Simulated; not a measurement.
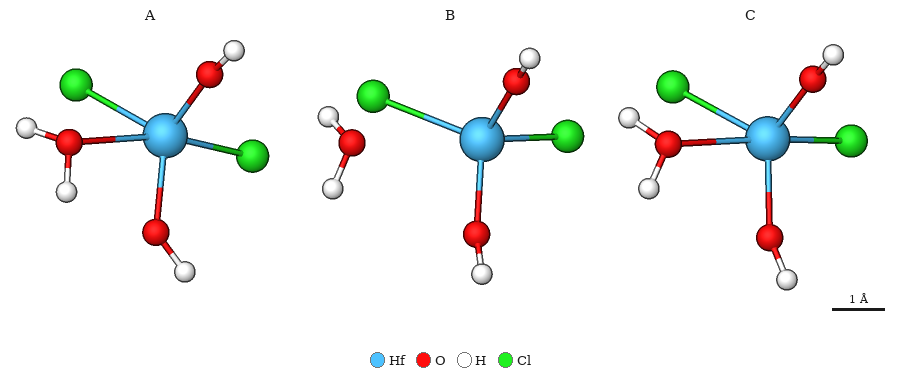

3 geometries from one relaxation of HfH4O3Cl2, in shuffled order. The picture is a ball-and-stick view, seen from a free direction.

The run was meant to prepare an end point of a later path (reaction) calculation, from a guessed geometry; whether the relaxed structure still is that end point isn't judged here.

Computed with RKS PBE0/def2-SVP. (no spin polarisation; force threshold 0.03 eV/Å; at most 50 steps)

**Put them in the order of the run, from the start to the converged end.**

B, C, A. They are steps 0, 3, 14, at +47.4 kJ/mol, +14.1 kJ/mol relative to the last. The energy falls by 47.4 kJ/mol in 11 accepted moves (14 points after the start). Largest force component: 0.95 eV/Å at the start, 0.009 eV/Å at the end. The line search rejected the trial steps at points 4, 11, 13 of the run, counted from 0. The largest move after the best rigid fit is that of an H atom, 0.67 Å. By element the largest moves are H 0.67 Å, Cl 0.58 Å, O 0.52 Å, Hf 0.43 Å. Some distances before and after: H–Hf 3.628 → 2.714 Å, Hf–O 3.259 → 2.353 Å, H–Hf 3.298 → 2.873 Å, Cl–Hf 2.488 → 2.412 Å. New bonds form, among them: Hf–O (3.26 → 2.35 Å). Among the angles between lasting bonds that change: Hf–O–H 158.0° → 130.6°, Cl–Hf–O 105.1° → 96.4°, O–Hf–Cl 112.9° → 119.4°.

Limits of the set-up: the start holds two separate molecules, 2.6 Å apart at their closest, whose relative position is a soft coordinate and is computed without a dispersion correction.

Run time: a run of the PBE0/def2-SVP relaxation behind this (10 atoms in its input) took 51 s (wall time) on 4 threads of Arm Neoverse V1, with a peak memory of 0.35 GiB. Command: `dft run input.yaml --threads 4 --pin off --max-ram 5120MiB --backend cpu --events-out ev --progress --plain --runs-dir out`. The host was shared, so the time is rough. The program was a development build.
